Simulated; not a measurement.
# TiAu2: one candidate of a structure search

Where does this trial cell of TiAu2 go when cell and atoms are let free?

Method: DFT PBE, scalar-relativistic, plane waves, PAW.

### 1 The structure to begin with

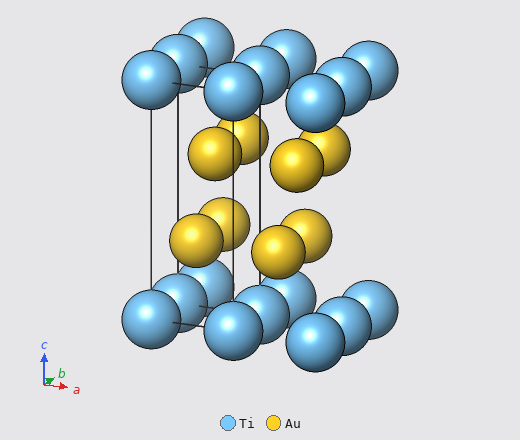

Start, viewed slightly off an axis; titanium blue, gold amber. 2×2×1 cells are drawn. Atoms on the faces are drawn again on the opposite ones.

Coordinates:

```cif
data_structure
_symmetry_space_group_name_H-M 'P 1'
_symmetry_Int_Tables_number 1
_cell_length_a 3.1414
_cell_length_b 3.1414
_cell_length_c 6.7168
_cell_angle_alpha 90.000
_cell_angle_beta 90.000
_cell_angle_gamma 120.000
_cell_volume 57.40
loop_
_atom_site_label
_atom_site_type_symbol
_atom_site_fract_x
_atom_site_fract_y
_atom_site_fract_z
_atom_site_occupancy
Ti1 Ti 0.00000 0.00000 0.00000 1
Au1 Au 0.33333 0.66667 0.29933 1
Au2 Au 0.66667 0.33333 0.70067 1
```

Recipe of the guess: random cell by space group and Wyckoff sites (P-3m1, No. 164). The dimensions are guesses.

### 2 A first look at the guess

Contents of input.yaml:

```yaml
crystal:
  lattice:
    - [3.14135657, 0.0, 0.0]
    - [-1.57067829, 2.72049459, 0.0]
    - [0.0, 0.0, 6.7167898]
  atoms:
    - { symbol: Ti, position: [0.0, 0.0, 0.0] }
    - { symbol: Au, position: [0.33333333, 0.66666667, 0.29933477] }
    - { symbol: Au, position: [0.66666667, 0.33333333, 0.70066523] }
basis:
  ecutwfc: 420
kpoints:
  mp_grid: { grid: [6, 6, 4] }
hamiltonian:
  xc: pbe
scf:
  occupations: { method: gaussian, width: 0.1 }
  lower_state_search: "off"
output:
  forces: true
  stress: true
  eigenvalues: true
```

Launch:

```sh
$ dft run input.yaml --threads 1 --pin off --max-ram 2560MiB --backend cpu --events-out ev --progress --plain --runs-dir out
```

Log (excerpt; [...] marks lines left out):

```text
[...]
SCF converged after 8 iterations
Free energy (F): -28798.793248 eV
[...]
E sigma→0 (E₀):  -28798.788936 eV
Entropy (-TS):   -0.008624 eV (-2.875 meV/atom)
Fermi energy:    16.058003 eV
[...]
--- Forces (eV/Å), atoms counted from 1 ---
  atom   1  Ti    -0.00000000    -0.00000000     0.00000000
  atom   2  Au    -0.00000000     0.00000000     0.57567425
  atom   3  Au     0.00000000    -0.00000000    -0.57567425
[...]
--- Stress (GPa, compression-positive) ---
       -2.699132      -0.000000      -0.000000
       -0.000000      -2.699132       0.000000
       -0.000000       0.000000      -2.571928
  P = ⅓ Tr σ = -2.6567 GPa (-26.567 kbar)
--- Band table (eV; the first three rows and the last of 24) ---
[...]
```

It took 1.9 s on 1 thread of Intel Xeon at 2.80GHz (Skylake/Cascade Lake), shared host; peak memory 0.41 GiB.

Read-out: pressure -2.7 GPa, largest force 0.58 eV/Å, gap on this mesh none (metal). A cheap, loose relaxation comes first.

(Part 1 of 4 ends here.)
